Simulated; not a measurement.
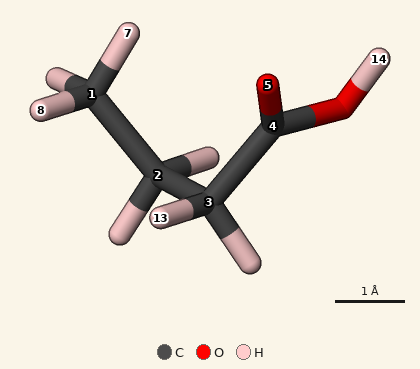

*The starting structure (stick view, seen at a tilt; atoms are numbered from 1 in the order of the input).*

Bond lengths as drawn: C–C 1.54 to 1.55 Å, C–H 1.09 Å, C–O 1.22 to 1.39 Å and H–O 0.99 Å.

## C₄H₈O₂ (charge +1): geometry relaxation

C₄H₈O₂, charge +1, multiplicity 2, computed with HF/STO-3G, UHF.

The geometry was optimised with HF/STO-3G. Figures and captions count atoms from 1; the log counts them from 0 in places.

## Input file
```yaml
crystal:
  periodic: [false, false, false]
  atoms:
    - {symbol: C, position_ang: [-0.708790, 1.002766, 1.190728]}
    - {symbol: C, position_ang: [-0.610133, 0.821454, -0.336542]}
    - {symbol: C, position_ang: [-0.407645, -0.652981, -0.760426]}
    - {symbol: C, position_ang: [0.938353, -1.226260, -0.273056]}
    - {symbol: O, position_ang: [1.099949, -2.149188, 0.503012]}
    - {symbol: O, position_ang: [2.017439, -0.552514, -0.839087]}
    - {symbol: H, position_ang: [0.202869, 0.675052, 1.681278]}
    - {symbol: H, position_ang: [-1.537067, 0.427442, 1.593590]}
    - {symbol: H, position_ang: [-0.868427, 2.048480, 1.435486]}
    - {symbol: H, position_ang: [-1.523123, 1.187976, -0.802161]}
    - {symbol: H, position_ang: [0.214769, 1.416583, -0.723636]}
    - {symbol: H, position_ang: [-0.430073, -0.722799, -1.846780]}
    - {symbol: H, position_ang: [-1.204058, -1.277200, -0.361830]}
    - {symbol: H, position_ang: [2.815937, -0.998771, -0.460586]}
basis:
  gaussian:
    orbitals: STO-3G
relax: {}
hamiltonian:
  xc: hf
total_charge: 1
magnetization:
  spin_polarized: true
  initial_magnetization: 1
```

Machine: 1 thread of Arm Neoverse V2, 24 GiB of memory available, shared host.

Launch command:
```bash
dft run run.yaml --threads 1 --pin off --max-ram 3480MiB --events-out events.jsonl --progress --plain --runs-dir runs
```

## Log
```
The last accepted step is kept in runs//last_step.txt (removed where the run ends without a failure and the disk answers)
Functional definition: HF
  name "HF"
  exchange = exact_x
  correlation = 0
585 factors; integrals over basis functions are off by at most 1.5e-5 eV
mean field evaluation 1: about -8204.7301 eV, gradient 2.5e1 eV
mean field evaluation 2: about -8204.9532 eV, gradient 2.5e1 eV
mean field evaluation 4: about -8210.1246 eV, gradient 4.2e0 eV
mean field evaluation 8: about -8210.6021 eV, gradient 2.5e-1 eV
mean field evaluation 16: about -8210.1431 eV, gradient 1.5e0 eV
mean field evaluation 32: about -8210.2832 eV, gradient 1.2e0 eV
mean field evaluation 64: about -8204.0575 eV, gradient 2.4e1 eV
mean field -8210.60484518 eV, -301.7341627124 hartree, gradient 2.4e-5 eV, S^2 0.774749; 2 other end points of the search recorded, 0 dependent functions left out
the calculation of the forces begins
reference -8210.60484518 eV, -301.7341627124 hartree; 24, 23 occupied and 14, 15 virtual orbitals, 585 factors
relax step   1: F+E_penalty+E_count = -8210.60484518 eV  Δ(F+E_penalty+E_count) = +0.000e0 eV  max|allowed force component| = 8.101e0 eV/Å  Δτ_max = 0.0000 Å  (178 SCF iters, accepted)
these checks for a lower state are left out or cut short: starts, cluster_reference, orbital_swaps, neighbouring_geometries, increment
585 factors; integrals over basis functions are off by at most 1.7e-5 eV
mean field -8211.17088451 eV, -301.7549642743 hartree, gradient 2.4e-5 eV, S^2 0.767511; 1 other end points of the search recorded, 0 dependent functions left out
[... from here on the field's lines of each further geometry are left out, up to the last ...]
relax step   2: F+E_penalty+E_count = -8211.17088451 eV  Δ(F+E_penalty+E_count) = -5.660e-1 eV  max|allowed force component| = 2.835e0 eV/Å  Δτ_max = 0.0581 Å  (82 SCF iters, accepted)
relax step   3: F+E_penalty+E_count = -8211.30760800 eV  Δ(F+E_penalty+E_count) = -1.367e-1 eV  max|allowed force component| = 4.340e-1 eV/Å  Δτ_max = 0.0538 Å  (51 SCF iters, accepted)
relax step   4: F+E_penalty+E_count = -8211.05114242 eV  Δ(F+E_penalty+E_count) = +2.565e-1 eV  max|allowed force component| = 2.239e0 eV/Å  Δτ_max = 0.1193 Å  (49 SCF iters, rejected (line search))
relax step   5: F+E_penalty+E_count = -8211.31517563 eV  Δ(F+E_penalty+E_count) = -7.568e-3 eV  max|allowed force component| = 4.610e-2 eV/Å  Δτ_max = 0.0265 Å  (43 SCF iters, accepted)
relax step   6: F+E_penalty+E_count = -8211.31550753 eV  Δ(F+E_penalty+E_count) = -3.319e-4 eV  max|allowed force component| = 3.420e-2 eV/Å  Δτ_max = 0.0072 Å  (45 SCF iters, accepted)
relax step   7: F+E_penalty+E_count = -8211.31577083 eV  Δ(F+E_penalty+E_count) = -2.633e-4 eV  max|allowed force component| = 2.210e-2 eV/Å  Δτ_max = 0.0138 Å  (44 SCF iters, accepted)
relax step   8: F+E_penalty+E_count = -8211.31593188 eV  Δ(F+E_penalty+E_count) = -1.611e-4 eV  max|allowed force component| = 2.200e-2 eV/Å  Δτ_max = 0.0135 Å  (45 SCF iters, accepted)
relax step   9: F+E_penalty+E_count = -8211.31618930 eV  Δ(F+E_penalty+E_count) = -2.574e-4 eV  max|allowed force component| = 3.403e-2 eV/Å  Δτ_max = 0.0332 Å  (42 SCF iters, accepted)
relax step  10: F+E_penalty+E_count = -8211.31639261 eV  Δ(F+E_penalty+E_count) = -2.033e-4 eV  max|allowed force component| = 4.280e-2 eV/Å  Δτ_max = 0.0310 Å  (44 SCF iters, accepted)
relax step  11: F+E_penalty+E_count = -8211.31618827 eV  Δ(F+E_penalty+E_count) = +2.043e-4 eV  max|allowed force component| = 1.198e-1 eV/Å  Δτ_max = 0.0661 Å  (48 SCF iters, rejected (line search))
relax step  12: F+E_penalty+E_count = -8211.31664824 eV  Δ(F+E_penalty+E_count) = -2.556e-4 eV  max|allowed force component| = 2.011e-2 eV/Å  Δτ_max = 0.0330 Å  (44 SCF iters, accepted)
relax step  13: F+E_penalty+E_count = -8211.31688505 eV  Δ(F+E_penalty+E_count) = -2.368e-4 eV  max|allowed force component| = 7.711e-2 eV/Å  Δτ_max = 0.0538 Å  (51 SCF iters, accepted)
relax step  14: F+E_penalty+E_count = -8211.31699011 eV  Δ(F+E_penalty+E_count) = -1.051e-4 eV  max|allowed force component| = 5.237e-2 eV/Å  Δτ_max = 0.0064 Å  (44 SCF iters, accepted)
relax step  15: F+E_penalty+E_count = -8211.31715704 eV  Δ(F+E_penalty+E_count) = -1.669e-4 eV  max|allowed force component| = 1.126e-2 eV/Å  Δτ_max = 0.0143 Å  (46 SCF iters, accepted)
relax step  16: F+E_penalty+E_count = -8211.31722044 eV  Δ(F+E_penalty+E_count) = -6.340e-5 eV  max|allowed force component| = 3.245e-3 eV/Å  Δτ_max = 0.0166 Å  (45 SCF iters, accepted)
relax step  17: F+E_penalty+E_count = -8211.31725263 eV  Δ(F+E_penalty+E_count) = -3.220e-5 eV  max|allowed force component| = 4.560e-2 eV/Å  Δτ_max = 0.0507 Å  (53 SCF iters, accepted)
relax step  18: F+E_penalty+E_count = -8211.31729563 eV  Δ(F+E_penalty+E_count) = -4.300e-5 eV  max|allowed force component| = 1.306e-2 eV/Å  Δτ_max = 0.0106 Å  (43 SCF iters, accepted)
relax step  19: F+E_penalty+E_count = -8211.31730396 eV  Δ(F+E_penalty+E_count) = -8.324e-6 eV  max|allowed force component| = 6.307e-3 eV/Å  Δτ_max = 0.0047 Å  (46 SCF iters, accepted)
the calculation of the forces begins
reference -8211.31731031 eV, -301.7603453232 hartree; 24, 23 occupied and 14, 15 virtual orbitals, 585 factors
relax step  20: F+E_penalty+E_count = -8211.31731031 eV  Δ(F+E_penalty+E_count) = -6.353e-6 eV  max|allowed force component| = 5.826e-3 eV/Å  Δτ_max = 0.0115 Å  (46 SCF iters, accepted)
585 factors; integrals over basis functions are off by at most 1.7e-5 eV
mean field evaluation 192: about -8211.3169 eV, gradient 2.2e-1 eV
mean field evaluation 224: about -8210.9088 eV, gradient 1.1e0 eV
mean field evaluation 256: about -8197.8706 eV, gradient 1.6e1 eV
mean field evaluation 288: about -8204.9646 eV, gradient 2.6e1 eV
```

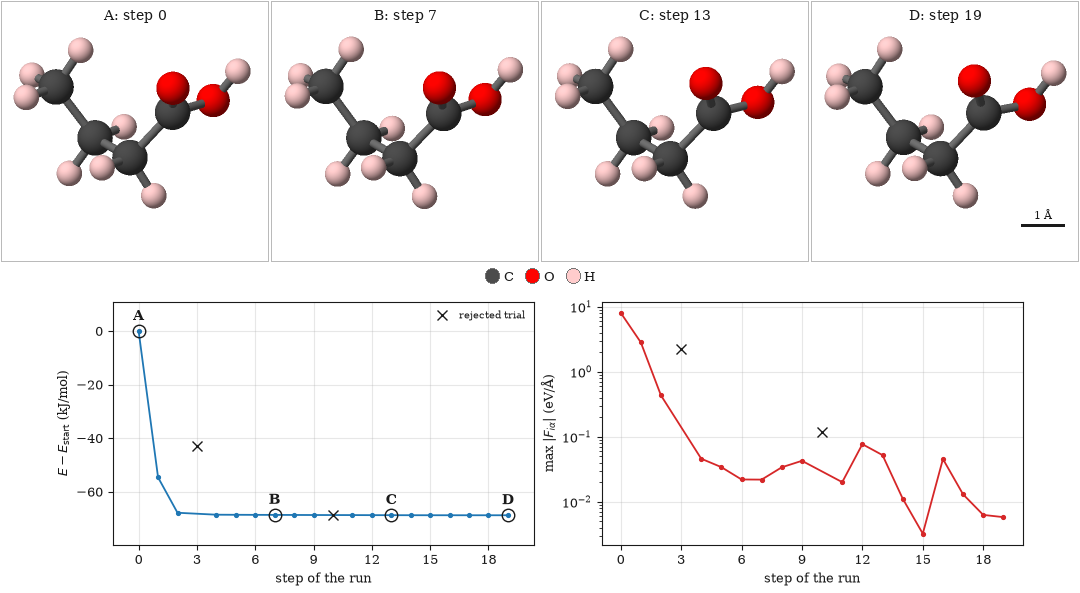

*Frames of the relaxation (ball-and-stick view, seen at a tilt) above the curves, on which the letters mark them (the first geometry is step 0 here and step 1 in the log).*

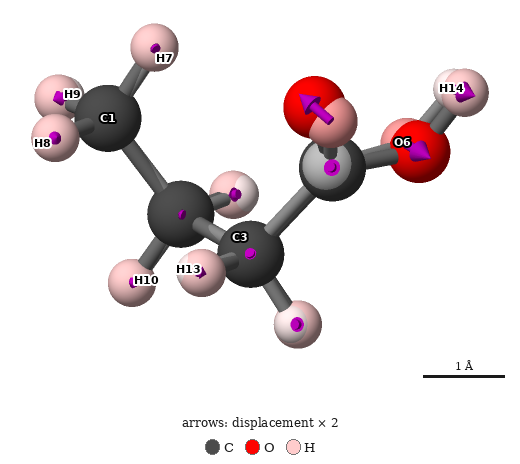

*Start (faint) and end (solid) with the displacements as pink arrows, magnified 2 times (ball-and-stick view, seen at a tilt). The two geometries are laid on each other by the best rigid fit.*

Over 19 geometry steps the energy falls by 68.7 kJ/mol. The largest force component goes from 8.1 to 0.0058 eV/Å. The line search rejected the trial steps at points 3, 10 (counted from 0) and went back. The largest move after the best rigid fit is that of O5, 0.28 Å. By element the largest moves are O 0.28 Å, H 0.18 Å, C 0.11 Å. Distances before and after: C4–O5 1.217 → 1.346 Å, C4–O6 1.392 → 1.309 Å, C2–C3 1.547 → 1.562 Å, O6–H14 0.990 → 0.998 Å. Among the angles that change: C3–C4–O6 111.6° → 120.2°, C4–O6–H14 104.6° → 112.4°, C3–C4–O5 126.8° → 120.2°. (Atoms are counted from 1 in the order of the input.)

```
mean field -8211.31731031 eV, -301.7603453232 hartree, gradient 2.0e-5 eV, S^2 0.763228; 4 other end points of the search recorded, 0 dependent functions left out
the calculation of the forces begins
reference -8211.31731031 eV, -301.7603453232 hartree; 24, 23 occupied and 14, 15 virtual orbitals, 585 factors
Total energy: -8211.31731031 eV, -301.7603453232 hartree
Atom 0 at    -0.728906     0.987670     1.214948 Å, force     0.000582     0.000675    -0.000188 eV/Å
Atom 1 at    -0.628952     0.851314    -0.316771 Å, force     0.000092    -0.001167    -0.001075 eV/Å
Atom 2 at    -0.400258    -0.616019    -0.799706 Å, force     0.001486     0.001843     0.001282 eV/Å
Atom 3 at     0.969672    -1.137377    -0.331390 Å, force    -0.004907    -0.001630    -0.005825 eV/Å
Atom 4 at     1.053280    -1.975536     0.718671 Å, force     0.001560    -0.000481     0.003621 eV/Å
Atom 5 at     2.063715    -0.752747    -0.939543 Å, force     0.002750     0.001459     0.002098 eV/Å
Atom 6 at     0.202704     0.714755     1.702842 Å, force     0.000539    -0.000130     0.000501 eV/Å
Atom 7 at    -1.525305     0.362431     1.607986 Å, force    -0.000946    -0.000440     0.000330 eV/Å
Atom 8 at    -0.949623     2.020199     1.466825 Å, force    -0.000397    -0.000142    -0.000207 eV/Å
Atom 9 at    -1.561832     1.168467    -0.780470 Å, force    -0.000749     0.000795     0.000828 eV/Å
Atom 10 at     0.167183     1.480390    -0.712810 Å, force     0.000144    -0.000201    -0.000410 eV/Å
Atom 11 at    -0.384954    -0.664408    -1.891043 Å, force     0.000903    -0.000169    -0.000100 eV/Å
Atom 12 at    -1.161316    -1.291899    -0.407619 Å, force    -0.000565    -0.000156     0.000265 eV/Å
Atom 13 at     2.884591    -1.147199    -0.531930 Å, force    -0.000492    -0.000257    -0.001120 eV/Å
Dipole moment:     0.603725    -0.565518    -0.205793 e Å
```

## Trajectory as extended XYZ (Å, eV, eV/Å), 8 of the 20 frames kept, from step=1 to step=20
```
14
Properties=species:S:1:pos:R:3:forces:R:3 step=1 energy=-8210.60484
C    -0.7088    1.0028    1.1907   -0.0346  -0.1653   0.1107
C    -0.6101    0.8215   -0.3365    0.4618   0.6489   0.5322
C    -0.4076   -0.6530   -0.7604   -1.3874  -0.3881   0.2779
C     0.9384   -1.2263   -0.2731    0.4227   8.1014  -6.9130
O     1.0999   -2.1492    0.5030    0.9349  -6.0886   5.1510
O     2.0174   -0.5525   -0.8391   -1.7317  -1.6047   1.3540
H     0.2029    0.6751    1.6813    0.0433   0.0504   0.0473
H    -1.5371    0.4274    1.5936   -0.0365   0.0170   0.0062
H    -0.8684    2.0485    1.4355    0.0160  -0.0114  -0.0818
H    -1.5231    1.1880   -0.8022   -0.0349  -0.2857  -0.1686
H     0.2148    1.4166   -0.7236    0.0112   0.0103  -0.1008
H    -0.4301   -0.7228   -1.8468    0.4320  -0.2191  -0.2073
H    -1.2041   -1.2772   -0.3618   -0.0972  -0.1553   0.0665
H     2.8159   -0.9988   -0.4606    1.0002   0.0902  -0.0743
14
Properties=species:S:1:pos:R:3:forces:R:3 step=4 energy=-8211.05114 accepted=F
C    -0.7070    1.0196    1.2077   -0.0096  -0.5155  -0.0126
C    -0.6020    0.8173   -0.3165   -1.0509   0.9013  -0.4507
C    -0.4154   -0.6442   -0.8037    0.3569   0.9945   1.3700
C     0.9467   -1.0720   -0.2809    0.8945  -2.2388  -1.6353
O     0.9781   -2.1504    0.5173    0.1806   0.0810   0.7491
O     2.0583   -0.6321   -0.8128   -0.4611   0.9782  -0.1775
H     0.2156    0.7344    1.6974    0.1664  -0.0073   0.1672
H    -1.5102    0.4185    1.6159   -0.1136  -0.0761   0.0989
H    -0.9078    2.0579    1.4502    0.0223   0.0513  -0.2292
H    -1.5345    1.1033   -0.7906   -0.1740   0.5030   0.0775
H     0.1797    1.4673   -0.7136    0.0057  -0.3472  -0.1775
H    -0.4473   -0.7201   -1.8824    0.4259   0.0571  -0.5050
H    -1.1438   -1.3281   -0.3862   -0.3331  -0.0829   0.2473
H     2.8897   -1.0714   -0.5017    0.0899  -0.2983   0.4777
14
Properties=species:S:1:pos:R:3:forces:R:3 step=6 energy=-8211.31551
C    -0.7063    1.0062    1.2025    0.0003   0.0041  -0.0002
C    -0.6263    0.8429   -0.3278   -0.0083  -0.0010  -0.0007
C    -0.4211   -0.6344   -0.7828    0.0106   0.0039   0.0117
C     0.9568   -1.1599   -0.3401    0.0338  -0.0342   0.0071
O     1.0480   -2.1698    0.5456   -0.0232   0.0210  -0.0052
O     2.0514   -0.6219   -0.8169   -0.0140   0.0184  -0.0181
H     0.2233    0.7154    1.6841    0.0032   0.0012  -0.0003
H    -1.5143    0.4081    1.6137   -0.0001  -0.0024  -0.0004
H    -0.8967    2.0479    1.4409   -0.0008  -0.0013   0.0012
H    -1.5593    1.1660   -0.7866   -0.0040   0.0037   0.0032
H     0.1752    1.4527   -0.7428   -0.0031  -0.0029  -0.0003
H    -0.4300   -0.7062   -1.8740    0.0066   0.0022  -0.0064
H    -1.1770   -1.3007   -0.3657   -0.0041  -0.0026   0.0004
H     2.8762   -1.0463   -0.4501    0.0032  -0.0100   0.0079
14
Properties=species:S:1:pos:R:3:forces:R:3 step=9 energy=-8211.31619
C    -0.6992    1.0008    1.2033   -0.0011   0.0004   0.0048
C    -0.6337    0.8453   -0.3286    0.0028   0.0000   0.0079
C    -0.4165   -0.6275   -0.7937   -0.0048  -0.0099  -0.0236
C     0.9555   -1.1553   -0.3354   -0.0325   0.0141   0.0055
O     1.0247   -2.1334    0.5868    0.0279   0.0124  -0.0097
O     2.0572   -0.6473   -0.8289    0.0028  -0.0340   0.0217
H     0.2437    0.7323    1.6724   -0.0093   0.0024  -0.0039
H    -1.4869    0.3810    1.6225    0.0072   0.0060  -0.0043
H    -0.9130    2.0366    1.4480    0.0014  -0.0055   0.0009
H    -1.5758    1.1593   -0.7758    0.0050  -0.0027   0.0007
H     0.1560    1.4664   -0.7491   -0.0001   0.0010   0.0016
H    -0.4109   -0.6897   -1.8857    0.0005   0.0037   0.0118
H    -1.1766   -1.2981   -0.3911    0.0048   0.0027  -0.0043
H     2.8755   -1.0702   -0.4448   -0.0046   0.0094  -0.0088
14
Properties=species:S:1:pos:R:3:forces:R:3 step=12 energy=-8211.31665
C    -0.7043    0.9957    1.2060   -0.0056   0.0021   0.0037
C    -0.6346    0.8462   -0.3261   -0.0039   0.0057  -0.0007
C    -0.4132   -0.6244   -0.7981    0.0158  -0.0046   0.0067
C     0.9570   -1.1491   -0.3328    0.0164  -0.0066  -0.0090
O     1.0297   -2.0873    0.6298    0.0027   0.0068   0.0008
O     2.0592   -0.6761   -0.8586   -0.0084   0.0000   0.0031
H     0.2359    0.7223    1.6774   -0.0011   0.0005  -0.0065
H    -1.4949    0.3768    1.6200   -0.0068   0.0023   0.0049
H    -0.9144    2.0314    1.4542   -0.0082  -0.0044   0.0007
H    -1.5755    1.1581   -0.7771   -0.0034   0.0109   0.0201
H     0.1539    1.4728   -0.7407    0.0079  -0.0157  -0.0110
H    -0.4028   -0.6796   -1.8896    0.0088  -0.0067  -0.0096
H    -1.1733   -1.2985   -0.4015   -0.0071   0.0118  -0.0003
H     2.8774   -1.0881   -0.4630   -0.0072  -0.0022  -0.0029
14
Properties=species:S:1:pos:R:3:forces:R:3 step=15 energy=-8211.31716
C    -0.7172    0.9919    1.2107    0.0017   0.0007  -0.0016
C    -0.6302    0.8487   -0.3213   -0.0032  -0.0078  -0.0001
C    -0.4072   -0.6211   -0.7986    0.0052   0.0074   0.0089
C     0.9628   -1.1445   -0.3317   -0.0040   0.0073  -0.0113
O     1.0422   -2.0335    0.6758   -0.0010  -0.0013   0.0041
O     2.0603   -0.7126   -0.9006    0.0048  -0.0008  -0.0023
H     0.2186    0.7205    1.6917   -0.0010  -0.0004  -0.0013
H    -1.5105    0.3688    1.6134   -0.0011  -0.0002   0.0004
H    -0.9349    2.0257    1.4601   -0.0006  -0.0014  -0.0002
H    -1.5663    1.1654   -0.7786    0.0004   0.0011  -0.0001
H     0.1641    1.4743   -0.7263   -0.0004  -0.0022  -0.0003
H    -0.3936   -0.6734   -1.8901    0.0011   0.0004   0.0006
H    -1.1689   -1.2946   -0.4042   -0.0025  -0.0004   0.0012
H     2.8808   -1.1155   -0.5005    0.0007  -0.0024   0.0019
14
Properties=species:S:1:pos:R:3:forces:R:3 step=17 energy=-8211.31725
C    -0.7280    0.9880    1.2146   -0.0005  -0.0028   0.0006
C    -0.6289    0.8508   -0.3171   -0.0029   0.0127   0.0024
C    -0.4009   -0.6165   -0.7995   -0.0013  -0.0107  -0.0010
C     0.9689   -1.1380   -0.3317    0.0441  -0.0132   0.0170
O     1.0524   -1.9806    0.7162    0.0012   0.0347  -0.0456
O     2.0639   -0.7485   -0.9368   -0.0449  -0.0247   0.0311
H     0.2037    0.7149    1.7023   -0.0004   0.0006  -0.0008
H    -1.5245    0.3632    1.6084    0.0012   0.0009  -0.0012
H    -0.9483    2.0207    1.4659    0.0000   0.0012   0.0007
H    -1.5619    1.1683   -0.7803    0.0007  -0.0015   0.0009
H     0.1672    1.4794   -0.7139    0.0003  -0.0003   0.0009
H    -0.3857   -0.6649   -1.8909   -0.0009  -0.0011  -0.0024
H    -1.1622   -1.2921   -0.4073    0.0030   0.0017  -0.0016
H     2.8843   -1.1447   -0.5300    0.0005   0.0024  -0.0012
14
Properties=species:S:1:pos:R:3:forces:R:3 step=20 energy=-8211.31731
C    -0.7289    0.9877    1.2149    0.0006   0.0007  -0.0002
C    -0.6290    0.8513   -0.3168    0.0001  -0.0012  -0.0011
C    -0.4003   -0.6160   -0.7997    0.0015   0.0018   0.0013
C     0.9697   -1.1374   -0.3314   -0.0049  -0.0016  -0.0058
O     1.0533   -1.9755    0.7187    0.0016  -0.0005   0.0036
O     2.0637   -0.7527   -0.9395    0.0027   0.0015   0.0021
H     0.2027    0.7148    1.7028    0.0005  -0.0001   0.0005
H    -1.5253    0.3624    1.6080   -0.0009  -0.0004   0.0003
H    -0.9496    2.0202    1.4668   -0.0004  -0.0001  -0.0002
H    -1.5618    1.1685   -0.7805   -0.0007   0.0008   0.0008
H     0.1672    1.4804   -0.7128    0.0001  -0.0002  -0.0004
H    -0.3850   -0.6644   -1.8910    0.0009  -0.0002  -0.0001
H    -1.1613   -1.2919   -0.4076   -0.0006  -0.0002   0.0003
H     2.8846   -1.1472   -0.5319   -0.0005  -0.0003  -0.0011
```

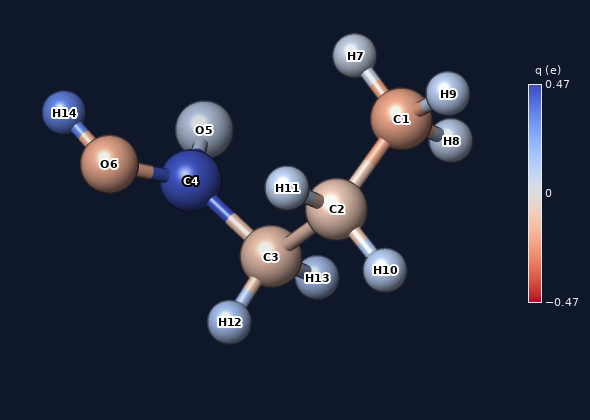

*Mulliken charges, as the colour of each atom (ball-and-stick view, seen at a tilt; atoms are numbered from 1 in the order of the input).*

By element: C −0.19 to +0.45, O −0.18 to +0.07 and H +0.06 to +0.34 e.

## Summary

- outcome: converged
- total energy: −301.760345 hartree
- basis functions: 38
- largest force: 0.008 eV/Å
- ⟨S²⟩: 0.763
- SCF solution under orbital rotations: stable
- wall time: 31 s
- peak memory: 0.1 GiB
